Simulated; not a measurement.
```xyz
11
charge 0, multiplicity 1
C    -0.7088    1.1974    0.2504
C    -0.1814   -0.1738    0.6678
Si    0.8312   -1.0234   -0.6395
F    -0.0667   -1.2333   -1.9542
H    -1.3538    1.1232   -0.6280
H    -1.2916    1.6618    1.0493
H     0.1077    1.8795   -0.0004
H     0.4494   -0.0902    1.5618
H    -1.0076   -0.8375    0.9462
H     1.9995   -0.1957   -1.0390
H     1.2875   -2.3651   -0.1939
```

Work out the structure from the coordinates.

The molecule is C2H7FSi. SMILES: `CC[SiH2]F`. It has no ring. Among its groups: Si–H bond. This geometry has C1 symmetry. Coordination: 2 C tetrahedral; 1 Si tetrahedral.

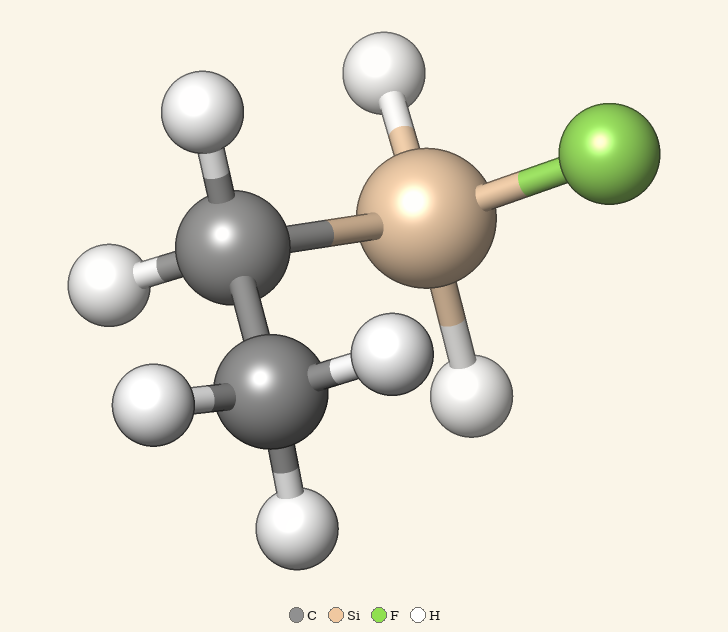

Simulated data, not a measurement (program: the program).

Timing: the r2SCAN0-D4/def2-TZVPP single point behind this (11 atoms in its input) took 4.6 s (wall time) on 2 threads of AMD EPYC 7R13. The host was shared, so the time is rough. The program was a development build.
